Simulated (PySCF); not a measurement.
## Electronic structure of C$_{4}$H$_{6}$F$_{3}$S (doublet) in real space

```yaml
atoms:
  - { symbol: C, position_ang: [-0.6036, -1.5304, -0.5195] }
  - { symbol: C, position_ang: [-0.7469, -0.5436, 0.5069] }
  - { symbol: S, position_ang: [0.9753, -0.2652, 1.3518] }
  - { symbol: C, position_ang: [1.9330, 0.5221, 0.0316] }
  - { symbol: C, position_ang: [-1.2844, 0.7922, 0.0259] }
  - { symbol: F, position_ang: [-2.6028, 0.7045, -0.2235] }
  - { symbol: F, position_ang: [-0.7182, 1.2151, -1.1137] }
  - { symbol: F, position_ang: [-1.1344, 1.7793, 0.9157] }
  - { symbol: H, position_ang: [-0.5433, -2.5661, -0.2508] }
  - { symbol: H, position_ang: [-0.3505, -1.2430, -1.5226] }
  - { symbol: H, position_ang: [-1.3293, -0.8678, 1.3704] }
  - { symbol: H, position_ang: [1.6154, 1.5523, -0.0984] }
  - { symbol: H, position_ang: [2.9675, 0.4905, 0.3584] }
  - { symbol: H, position_ang: [1.8214, -0.0404, -0.8891] }
```

Geometry: GFN2-xTB.

Computed with UKS B3LYP, pcH-1 on C F H S, non-relativistic, mean-field spin-orbit, GIAO (PySCF).

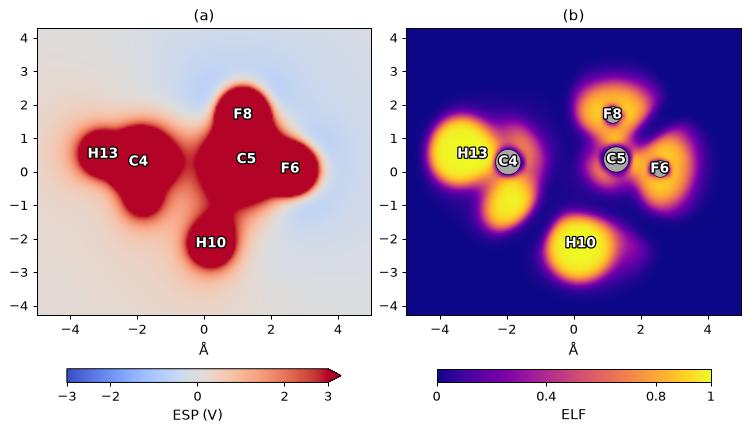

Figure 1. (a) electrostatic potential; (b) electron localisation function on the plane of atoms F6, C5 and F8. Grey discs cover the atomic cores in the ELF map.

Question: Describe what can be read from this map.

Answer: Atoms in the plane: C, F and H. C–F (1.34 Å): the ELF peaks at about 0.85 between the atoms (a polar covalent bond). C–H (1.09 Å): the ELF climbs to about 1 towards the hydrogen, as it does in any bond to H; a covalent bond by its length. The ELF also peaks beside F6 and F8, away from the bonds: non-bonding electrons, paired or unpaired. In this plane, outside the dense part of the molecule, the potential is most negative (−0.7 V) near F8.

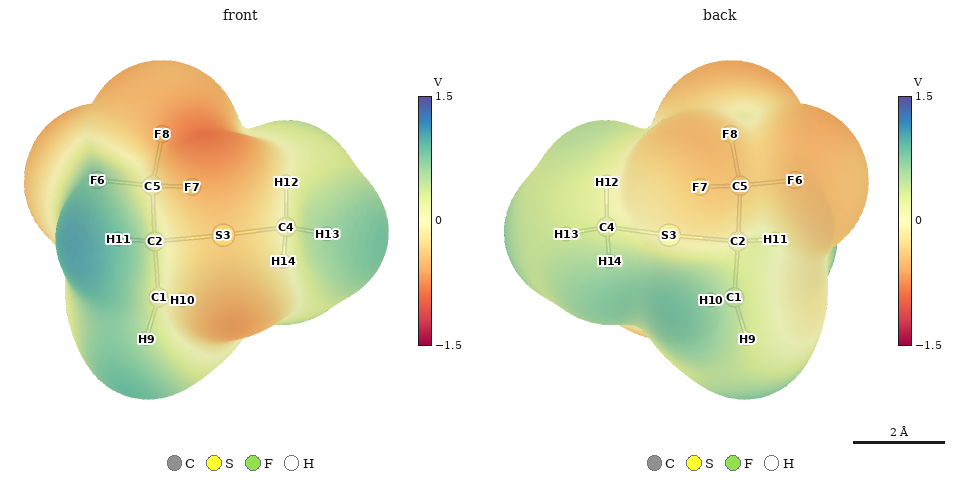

Figure 2. The electrostatic potential painted on the density surface at 0.001 e/bohr³, seen from the front and from behind; the colour scale runs from red (negative) to blue (positive).

Question: Where is the surface potential most negative and most positive?

Answer: The most negative region (about −0.8 V) lies over S3 and F8, the most positive (about +1.0 V) over H11.

The PySCF run behind this (14 atoms in its input) took 89 s of wall time on one thread of Arm Neoverse V2, with a peak memory of 1 GiB. The host was shared, so the time is rough.
